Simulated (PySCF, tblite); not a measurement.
**C₇H₁₄B₂O: geometry, infrared bands and NMR shifts**

Aim: predict the infrared bands and NMR shifts of C₇H₁₄B₂O (`[BH3-][O+]1CB[C@@H]2C=CC[C@H]1C2`).

Programs: tblite 0.8.0 and PySCF 2.14.0, with density-fitted response routines of our own. Each step states its level of theory. These are calculated values for one molecule in the gas phase, unless marked as measured. Atoms are numbered from 0 throughout.

### Step 1. Starting geometry

24 atoms, charge 0, multiplicity 1; geometry from: force field or distance geometry start.

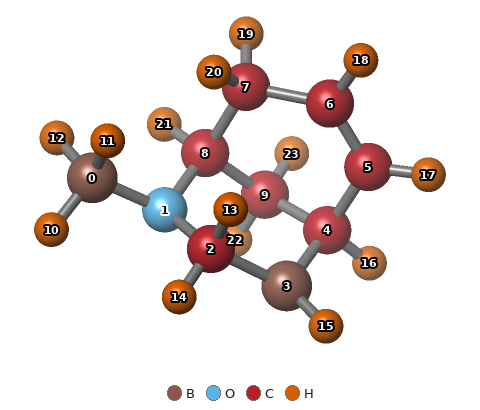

The starting geometry (boron brown, oxygen blue, carbon red, hydrogen orange), atoms numbered.

### Step 2. Relaxing the molecule with GFN2-xTB

What the job is given:

```
{"job": {"kind": "relax", "xc": "GFN2-xTB", "basis": "xTB"}, "charge": 0, "multiplicity": 1}
B      2.550100     0.057700     0.669000
O      1.190100    -0.573500     0.455100
C      0.996800    -0.885900    -0.916400
B     -0.421300    -1.605200    -1.155200
C     -1.619700    -0.949300    -0.321000
C     -1.970100     0.365600    -0.982400
C     -1.274100     1.491100    -0.709000
C     -0.201200     1.558600     0.375600
C      0.125100     0.180900     1.060400
C     -1.149100    -0.697700     1.112900
H      3.391900    -0.753100     0.482000
H      2.722400     0.967700    -0.077500
H      2.664300     0.448000     1.801900
H      1.029700     0.026600    -1.564100
H      1.764500    -1.582100    -1.276500
H     -0.656900    -2.036100    -2.212100
H     -2.499500    -1.619200    -0.330500
H     -2.744700     0.386000    -1.736700
H     -1.535300     2.406700    -1.221500
H     -0.577200     2.251500     1.158300
H      0.696300     2.031000    -0.050800
H      0.370000     0.399300     2.126800
H     -0.911800    -1.653000     1.628700
H     -1.952300    -0.195800     1.690400
```

Command:

```
$ OMP_NUM_THREADS=1 python probes_run.py task.json out
```

The driver reads the jobs from task.json and runs them one after another.

Standard output:

```text
step      E/eV     max force
  0    -778.76167    2.104
  1    -778.98611    1.663
  2    -779.19234    1.168
  3    -779.26807    0.639
  4    -779.30697    0.347
  5    -779.32164    0.298
  6    -779.33652    0.239
  7    -779.34492    0.191
  8    -779.35206    0.249
  9    -779.35741    0.205
 10    -779.36095    0.129
 11    -779.36329    0.113
 12    -779.36563    0.165
 13    -779.36853    0.198
 14    -779.37176    0.151
 15    -779.37446    0.100
 16    -779.37645    0.095
 17    -779.37815    0.123
 18    -779.37978    0.107
 19    -779.38128    0.086
 20    -779.38272    0.093
 21    -779.38434    0.096
 22    -779.38639    0.127
 23    -779.38866    0.120
 24    -779.39056    0.102
 25    -779.39196    0.083
 26    -779.39325    0.083
 27    -779.39467    0.084
 28    -779.39615    0.071
 29    -779.39739    0.090
 30    -779.39827    0.069
 31    -779.39895    0.065
 32    -779.39955    0.049
 33    -779.40006    0.055
 34    -779.40047    0.055
 35    -779.40077    0.036
 36    -779.40101    0.030
 37    -779.40121    0.033
 38    -779.40141    0.029
 39    -779.40159    0.031
 40    -779.40174    0.027
 41    -779.40185    0.024
 42    -779.40194    0.022
 43    -779.40203    0.023
 44    -779.40211    0.020
 45    -779.40217    0.020
 46    -779.40222    0.015
 47    -779.40226    0.014
 48    -779.40229    0.013
 49    -779.40232    0.016
 50    -779.40236    0.019
 51    -779.40241    0.019
 52    -779.40248    0.021
 53    -779.40255    0.020
 54    -779.40261    0.020
 55    -779.40267    0.017
 56    -779.40274    0.024
 57    -779.40282    0.023
 58    -779.40290    0.017
 59    -779.40296    0.016
 60    -779.40301    0.017
 61    -779.40305    0.016
 62    -779.40309    0.012
 63    -779.40311    0.011
 64    -779.40313    0.014
 65    -779.40317    0.017
 66    -779.40321    0.020
 67    -779.40327    0.019
 68    -779.40334    0.022
 69    -779.40342    0.018
 70    -779.40349    0.017
 71    -779.40354    0.011
 72    -779.40356    0.011
 73    -779.40359    0.013
 74    -779.40361    0.016
 75    -779.40363    0.011
 76    -779.40365    0.007
```

The steps of the relaxation: (not every step is listed)

| step | energy from step 0 (eV) | largest force (eV/Å) |
| --- | --- | --- |
| 0 | 0.0000 | 2.1045 |
| 1 | -0.2244 | 1.6634 |
| 2 | -0.4307 | 1.1684 |
| 3 | -0.5064 | 0.6385 |
| 4 | -0.5453 | 0.3472 |
| 5 | -0.5600 | 0.2980 |
| 6 | -0.5748 | 0.2392 |
| 7 | -0.5833 | 0.1907 |
| 8 | -0.5904 | 0.2494 |
| 14 | -0.6101 | 0.1511 |
| 20 | -0.6210 | 0.0932 |
| 26 | -0.6316 | 0.0833 |
| 32 | -0.6379 | 0.0493 |
| 38 | -0.6397 | 0.0292 |
| 44 | -0.6404 | 0.0195 |
| 50 | -0.6407 | 0.0193 |
| 56 | -0.6411 | 0.0238 |
| 62 | -0.6414 | 0.0119 |
| 68 | -0.6417 | 0.0220 |
| 71 | -0.6419 | 0.0109 |
| 72 | -0.6419 | 0.0106 |
| 73 | -0.6419 | 0.0130 |
| 74 | -0.6419 | 0.0156 |
| 75 | -0.6420 | 0.0110 |
| 76 | -0.6420 | 0.0070 |

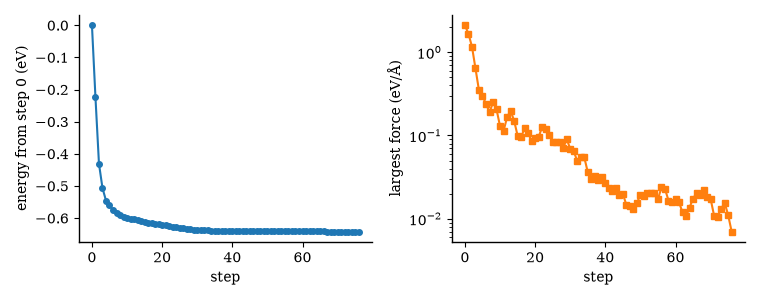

Energy and largest force along the relaxation.

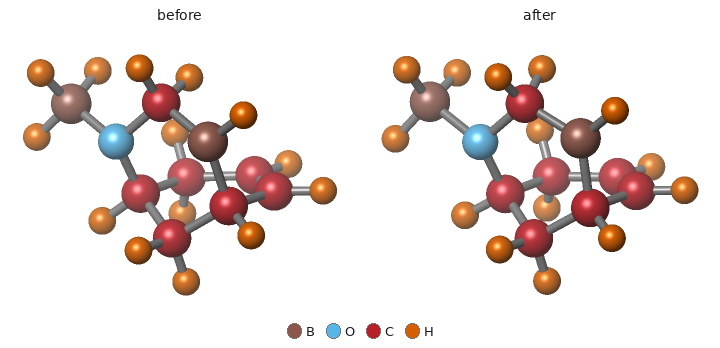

The geometry before (left) and after (right).

Distances of close pairs at the start and the end, largest changes first:

| bond | before (Å) | after (Å) | change (Å) |
| --- | --- | --- | --- |
| B0–O1 | 1.515 | 1.627 | +0.112 |
| C7–C8 | 1.573 | 1.535 | -0.037 |
| B3–C4 | 1.601 | 1.565 | -0.035 |
| C2–B3 | 1.608 | 1.574 | -0.034 |
| C6–C7 | 1.527 | 1.493 | -0.034 |
| C5–C6 | 1.351 | 1.329 | -0.022 |
| C8–H21 | 1.116 | 1.094 | -0.021 |
| C9–H22 | 1.111 | 1.091 | -0.020 |

The next job starts from the end point, and lists it.

### Step 3. Harmonic vibrations with GFN2-xTB

What the job is given:

```
{"job": {"kind": "ir", "xc": "GFN2-xTB", "basis": "xTB"}, "charge": 0, "multiplicity": 1}
B      2.640150     0.106516     0.716439
O      1.159061    -0.515722     0.461984
C      0.956830    -0.887089    -0.908205
B     -0.504987    -1.322101    -1.296412
C     -1.644859    -1.001051    -0.272891
C     -1.970779     0.290770    -0.984457
C     -1.331037     1.418802    -0.693700
C     -0.244595     1.523756     0.325152
C      0.080133     0.210189     1.050884
C     -1.147602    -0.696653     1.137621
H      3.375485    -0.765866     0.385573
H      2.752422     1.088516     0.040123
H      2.678298     0.336512     1.882067
H      1.296100    -0.063025    -1.555205
H      1.675623    -1.693402    -1.086794
H     -0.709242    -1.772230    -2.355209
H     -2.521678    -1.647227    -0.252218
H     -2.742073     0.264371    -1.738871
H     -1.599530     2.345928    -1.182151
H     -0.527461     2.285048     1.058378
H      0.672663     1.885386    -0.149416
H      0.446234     0.440799     2.056156
H     -0.878259    -1.621636     1.650500
H     -1.922632    -0.190827     1.718210
```

Standard output:

```text
mode    cm-1     km/mol
  1     100.6     17.53
  2     133.6     13.41
  3     180.7      4.90
  4     190.2      1.66
  5     239.8      2.65
  6     288.2      9.98
  7     315.1      1.97
  8     346.2      0.35
  9     381.4      6.02
 10     421.8      3.05
 11     482.7      1.07
 12     531.5     21.71
 13     580.5      4.76
 14     615.9     18.09
 15     673.8     25.00
 16     734.8     20.69
 17     778.8    100.56
 18     801.3     45.08
 19     833.9      4.22
 20     856.9      1.56
 21     889.5      5.51
 22     899.4     29.14
 23     913.7     44.18
 24     918.1      5.55
 25     926.4      9.58
 26     946.3     31.11
 27     956.4      5.35
 28     985.2     19.92
 29    1012.5     27.29
 30    1072.3     60.84
 31    1091.6      8.47
 32    1105.0      9.54
 33    1134.8     12.20
 34    1159.1    129.96
 35    1165.1    115.90
 36    1176.2     12.16
 37    1181.9      7.35
 38    1188.0     24.01
 39    1223.1     69.67
 40    1244.9     43.99
 41    1251.1     10.37
 42    1258.0     30.32
 43    1285.3      7.35
 44    1311.2      0.84
 45    1312.9      3.60
 46    1320.6      9.62
 47    1339.5      5.49
 48    1346.7      3.65
 49    1441.9     12.51
 50    1454.3     26.06
 51    1474.4      0.93
 52    1684.7      9.65
 53    2384.2    249.90
 54    2477.0    243.84
 55    2490.0    181.39
 56    2666.8    119.27
 57    2856.0     22.66
 58    2941.0      3.44
 59    2950.9     14.75
 60    2955.6     10.37
 61    2968.6      8.07
 62    2972.2     53.71
 63    2986.3     31.55
 64    2994.1     51.62
 65    3059.7     25.53
 66    3086.9     53.10
```

Which atoms move in the most intense modes:

| cm⁻¹ | km/mol | atoms |
| --- | --- | --- |
| 779 | 100.6 | B3 23 %, H15 23 %, C2 17 %, H14 14 % |
| 1159 | 130.0 | H11 23 %, H10 20 %, H12 19 % |
| 1165 | 115.9 | H16 17 % |
| 1223 | 69.7 | H23 21 %, H22 19 %, H19 12 %, C8 11 % |
| 2384 | 249.9 | H11 91 % |
| 2477 | 243.8 | H12 78 %, H10 13 % |
| 2490 | 181.4 | H10 80 %, H12 15 % |
| 2667 | 119.3 | H15 92 % |

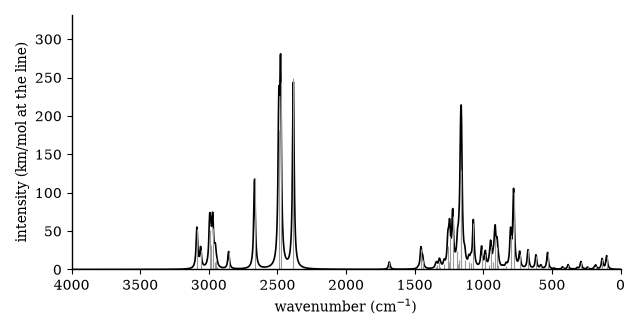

The infrared spectrum from these modes, unscaled. Lines are broadened to a width of 14 cm⁻¹ (Lorentzian).

### Step 4. Shielding tensors: PBE0/pcSseg-1

Same as in step 3 but for these lines:

```diff
@@ -1,2 +1,2 @@
-{"job": {"kind": "ir", "xc": "GFN2-xTB", "basis": "xTB"}, "charge": 0, "multiplicity": 1}
+{"job": {"kind": "nmr", "xc": "PBE0", "basis": "pcSseg-1"}, "charge": 0, "multiplicity": 1}
 B      2.640150     0.106516     0.716439
```

Level: GIAO PBE0/pcSseg-1 NMR shielding, non-relativistic, gas phase.

Standard output:

```text
coarse grid: 19544 points
cycle   1  E = -399.3751251942  dE =  1.441e+00  |g| = 4.701e-01  |ddm| = 4.312e+00
cycle   2  E = -399.3835771129  dE = -8.452e-03  |g| = 4.736e-01  |ddm| = 9.226e-01
cycle   3  E = -399.4343284367  dE = -5.075e-02  |g| = 1.062e-01  |ddm| = 4.761e-01
cycle   4  E = -399.4362547515  dE = -1.926e-03  |g| = 3.489e-02  |ddm| = 9.890e-02
cycle   5  E = -399.4364866061  dE = -2.319e-04  |g| = 1.029e-02  |ddm| = 3.104e-02
cycle   6  E = -399.4365091352  dE = -2.253e-05  |g| = 3.254e-03  |ddm| = 1.279e-02
cycle   7  E = -399.4365117780  dE = -2.643e-06  |g| = 9.502e-04  |ddm| = 3.495e-03
final grid: 187288 points
cycle   8  E = -399.5071945606  dE = -8.395e-05  |g| = 1.474e-02  |ddm| = 5.337e-02
cycle   9  E = -399.5071549621  dE =  3.960e-05  |g| = 2.112e-02  |ddm| = 2.440e-02
cycle  10  E = -399.5072383957  dE = -8.343e-05  |g| = 1.844e-03  |ddm| = 1.466e-02
cycle  11  E = -399.5072391979  dE = -8.022e-07  |g| = 4.166e-04  |ddm| = 2.141e-03
cycle  12  E = -399.5072392331  dE = -3.517e-08  |g| = 1.180e-04  |ddm| = 5.770e-04
cycle  13  E = -399.5072392362  dE = -3.113e-09  |g| = 3.780e-05  |ddm| = 1.478e-04
cycle  14  E = -399.5072392366  dE = -3.299e-10  |g| = 1.313e-05  |ddm| = 4.223e-05
converged SCF energy = -399.5072392366

GIAO shielding tensors (ppm)
atom      isotropic    diamagn.    paramagn.     s11        s22        s33       span
  0 B      102.765     188.947     -86.183     69.217     85.480    153.596     84.379
  1 O      300.172     400.264    -100.092    261.997    296.561    341.958     79.961
  2 C      114.095     248.742    -134.646     81.754     91.972    168.560     86.806
  3 B       45.136     190.089    -144.953     -8.928     17.855    126.481    135.410
  4 C      150.863     252.915    -102.052    111.806    156.372    184.409     72.603
  5 C       63.894     257.731    -193.837    -35.679     70.056    157.304    192.983
  6 C       31.863     254.051    -222.188    -93.016     25.931    162.673    255.690
  7 C      156.636     249.443     -92.807    137.045    161.282    171.580     34.535
  8 C      108.281     246.574    -138.293     79.573     88.817    156.453     76.880
  9 C      155.858     245.536     -89.678    146.440    155.325    165.810     19.370
 10 H       28.726      30.437      -1.711     25.665     26.007     34.507      8.843
 11 H       28.573      30.846      -2.273     24.427     26.397     34.897     10.470
 12 H       28.996      30.759      -1.763     25.534     26.198     35.257      9.722
 13 H       27.589      30.235      -2.646     24.263     25.983     32.521      8.258
 14 H       27.103      29.313      -2.210     22.543     25.691     33.075     10.532
 15 H       25.712      29.689      -3.977     23.452     25.788     27.897      4.444
 16 H       28.785      31.036      -2.250     23.706     27.323     35.327     11.621
 17 H       26.125      30.903      -4.778     23.171     26.449     28.756      5.585
 18 H       24.944      29.786      -4.842     23.062     25.117     26.653      3.590
 19 H       29.251      29.989      -0.737     24.514     27.262     35.979     11.465
 20 H       28.264      30.930      -2.665     23.058     28.664     33.072     10.014
 21 H       27.125      31.969      -4.844     23.579     26.682     31.115      7.536
 22 H       29.374      30.580      -1.206     25.456     27.265     35.402      9.947
 23 H       30.000      30.624      -0.624     25.792     27.295     36.912     11.120
```

Run time: 1.7 min. Hardware: 1 thread of Arm Neoverse N1, shared host; peak memory 1 GiB.

The references, computed at this level on geometries of the same kind, shield at (ppm): 1H TMS 31.72, 13C TMS 186.9, 17O H2O 336.1, 11B BF3·OEt2 100.1. Their shielding less the atom's gives the shift. The references are single molecules in the gas phase, so shifts against H2O, NH3 or PH3 are not on the usual liquid scales. Atoms listed in one row are averaged.

| atoms | environment | σ (ppm) | δ (ppm) | δ scaled to CDCl3 |
| --- | --- | --- | --- | --- |
| C6 | alkene CH | 31.9 | 155.1 | 149.4 |
| C5 | alkene CH | 63.9 | 123.0 | 118.2 |
| C8 | sp3 CH bonded to O | 108.3 | 78.6 | 74.8 |
| C2 | sp3 CH2 bonded to B and O | 114.1 | 72.8 | 69.2 |
| C4 | allylic sp3 CH bonded to B | 150.9 | 36.1 | 33.3 |
| C9 | sp3 CH2 in a ring | 155.9 | 31.1 | 28.4 |
| C7 | allylic sp3 CH2 | 156.6 | 30.3 | 27.6 |
| H18 | hydrogen on an alkene CH | 24.94 | 6.77 | 6.49 |
| H15 | hydrogen on a boron bonded to 2 C, in a 6-membered ring | 25.71 | 6.00 | – |
| H17 | hydrogen on an alkene CH | 26.13 | 5.59 | 5.38 |
| H14 | hydrogen on an sp3 CH2 bonded to B and O | 27.10 | 4.61 | 4.46 |
| H21 | hydrogen on an sp3 CH bonded to O | 27.13 | 4.59 | 4.43 |
| H13 | hydrogen on an sp3 CH2 bonded to B and O | 27.59 | 4.13 | 4.00 |
| H20 | hydrogen on an allylic sp3 CH2 | 28.26 | 3.45 | 3.36 |
| H10, H11, H12 | hydrogen on a boron bonded to O | 28.77 | 2.95 | – |
| H16 | hydrogen on an allylic sp3 CH bonded to B | 28.79 | 2.93 | 2.87 |
| H19 | hydrogen on an allylic sp3 CH2 | 29.25 | 2.47 | 2.43 |
| H22 | hydrogen on an sp3 CH2 in a ring | 29.37 | 2.34 | 2.31 |
| H23 | hydrogen on an sp3 CH2 in a ring | 30.00 | 1.72 | 1.72 |
| B3 | boron bonded to 2 C, H, in a 6-membered ring | 45.1 | 54.9 | – |
| B0 | boron bonded to O, 3 H | 102.8 | -2.7 | – |
| O1 | donor oxygen of a Lewis adduct | 300.2 | 35.9 | – |

The scaled column applies a straight-line fit of computed shieldings to shifts measured in CDCl3 (root-mean-square error 0.16 ppm for H, 1.9 ppm for C).

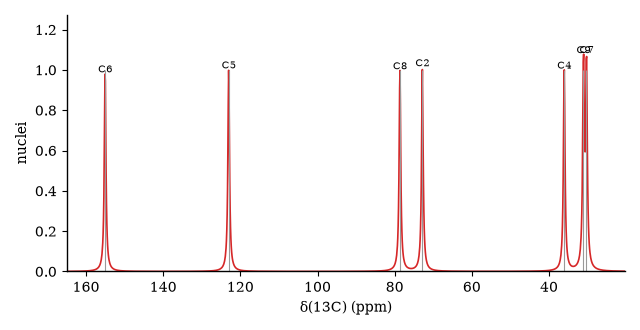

13C lines at the computed shifts, without couplings. Lines are broadened to a width of 0.50 ppm (Lorentzian).

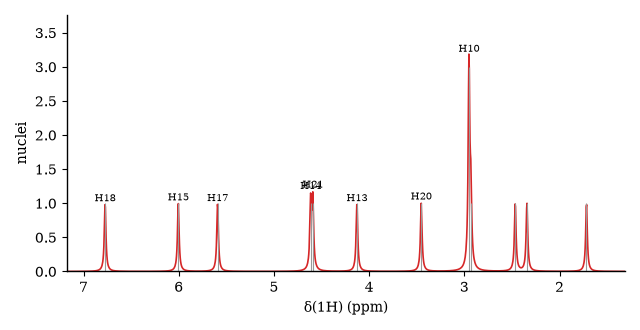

1H lines at the computed shifts, without couplings. Lines are broadened to a width of 0.02 ppm (Lorentzian).

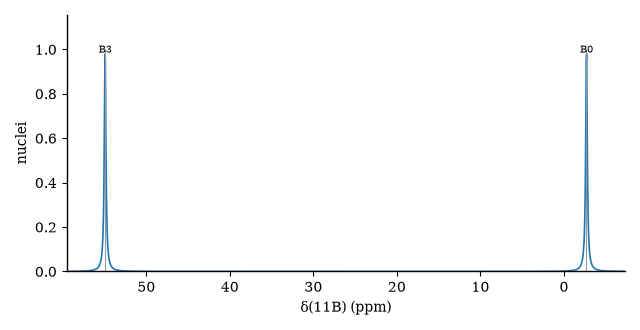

11B lines at the computed shifts, without couplings. Lines are broadened to a width of 0.23 ppm (Lorentzian).

The run also stored atomic charges by several schemes (e):

| atoms | Mulliken | IAO | Hirshfeld | ESP fit |
| --- | --- | --- | --- | --- |
| B0 | 0.02 | -0.31 | -0.07 | -0.14 |
| O1 | -0.54 | -0.17 | 0.02 | -0.12 |
| C2 | -0.11 | -0.21 | -0.05 | 0.01 |
| B3 | 0.34 | 0.13 | 0.14 | 0.06 |
| C4 | -0.41 | -0.25 | -0.10 | 0.22 |
| C5 | -0.16 | -0.14 | -0.04 | -0.44 |
| C6 | -0.14 | -0.13 | -0.02 | 0.05 |
| C7 | -0.14 | -0.29 | -0.07 | -0.27 |
| C8 | -0.03 | 0.08 | 0.07 | 0.29 |
| C9 | -0.04 | -0.26 | -0.07 | -0.36 |

Mulliken charges:

B0 0.02; O1 -0.54; C2 -0.11; B3 0.34; C4 -0.41; C5 -0.16; C6 -0.14; C7 -0.14; C8 -0.03; C9 -0.04; H10 -0.08; H11 -0.09; H12 -0.08; H13 0.16; H14 0.17; H15 0.03; H16 0.13; H17 0.11; H18 0.11; H19 0.15; H20 0.18; H21 0.15; H22 0.13; H23 0.13

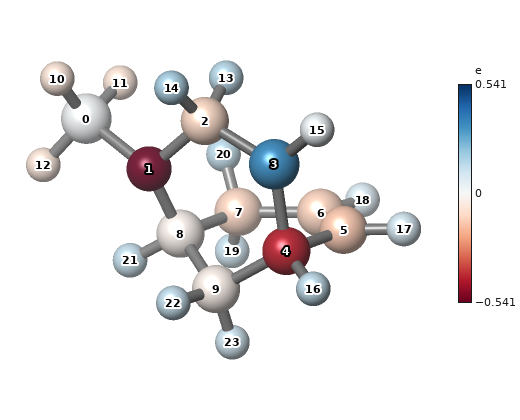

Mulliken charges, as colours on the atoms.

Mayer bond orders: B0–O1 0.47, O1–C2 0.77, C2–B3 1.00, B3–C4 0.92, C4–C5 0.96, C5–C6 1.81, C6–C7 1.05, C7–C8 1.01, C8–C9 1.01, C8–O1 0.78, C9–C4 1.02.

Ring of atoms O1, C2, B3, C4, C8, C9: NICS(0) -0.3, NICS(1) -1.5, NICS(1)zz 0.1 ppm.

Ring of atoms C4, C5, C6, C7, C8, C9: NICS(0) -1.1, NICS(1) -2.7, NICS(1)zz -2.1 ppm.

### Step 5. Summary of results

| quantity | value |
| --- | --- |
| strongest single infrared mode (GFN2-xTB) | 2384 cm⁻¹, 250 km/mol |
| zero-point energy (GFN2-xTB) | 124.3 kcal/mol |
| 13C shifts against TMS (PBE0/pcSseg-1) | 155.1, 123.0, 78.6, 72.8, 36.1, 31.1, 30.3 ppm |
| 1H shifts against TMS (PBE0/pcSseg-1) | 6.77, 6.00, 5.59, 4.61, 4.59, 4.13, 3.45, 2.95, 2.93, 2.47, 2.34, 1.72 ppm |
| 11B shifts against BF3·OEt2 (PBE0/pcSseg-1) | 54.9, -2.7 ppm |
| 17O shifts against H2O (PBE0/pcSseg-1) | 35.9 ppm |

**Reading.** Relaxing lowered the energy by 0.642 eV in 76 steps; the bonded pair that moved most is B0–O1, from 1.515 to 1.627 Å. No mode is imaginary among the 66: a minimum at this level. The strongest single mode, at 2384 cm⁻¹, moves mainly H11. Unscaled tight-binding wavenumbers are off by several per cent, some by more. Its intensities can rank the bands wrongly. At PBE0/pcSseg-1: The largest span, 256 ppm, is at C6, where the paramagnetic term is -222 ppm.
